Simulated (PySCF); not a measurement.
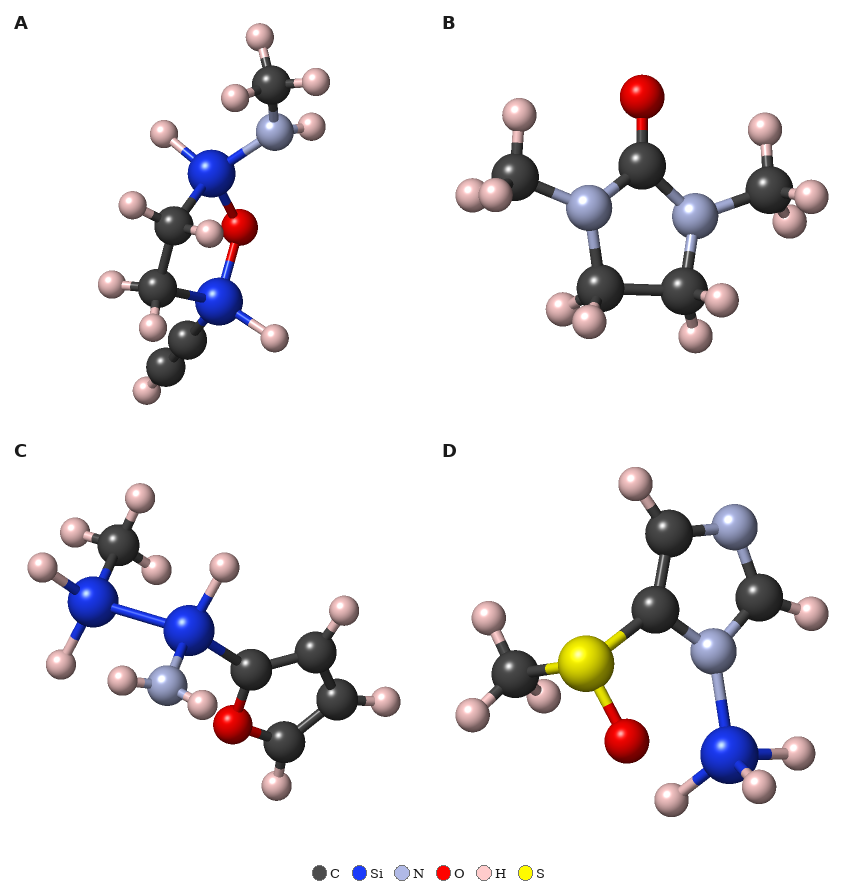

Source: calculation with PySCF.

```xyz
20
charge 0, multiplicity 1
C    -2.3775    1.4591   -0.7479
Si   -2.2310   -0.4015   -0.4785
Si   -0.3876   -0.8295    0.9055
N    -0.1963   -2.5381    1.0988
C     1.1296   -0.0761    0.1170
C     2.0170    0.8812    0.5442
C     2.9429    1.0996   -0.5193
C     2.5507    0.2596   -1.5208
O     1.4686   -0.4435   -1.1533
H    -3.2045    1.6991   -1.4331
H    -2.5604    1.9744    0.2074
H    -1.4448    1.8569   -1.1763
H    -2.0439   -1.1074   -1.7864
H    -3.4912   -0.9370    0.1366
H    -0.5249   -0.0388    2.1797
H     0.5732   -2.9159    1.6402
H    -1.0121   -3.1364    1.1506
H     2.0046    1.3678    1.5177
H     3.7883    1.7839   -0.5393
H     2.9373    0.0631   -2.5182
```

Which picture belongs to the input above?

C. The file holds C5H11NOSi2, `C[SiH2][Si@@H](N)c1ccco1`.

Run times: 4 timed runs behind this (inputs of 17 to 20 atoms) took 2.7 to 4.2 min of wall time each, on 1 to 2 threads of various AMD EPYC and Intel Xeon processors. The hosts were shared, so the times are rough.
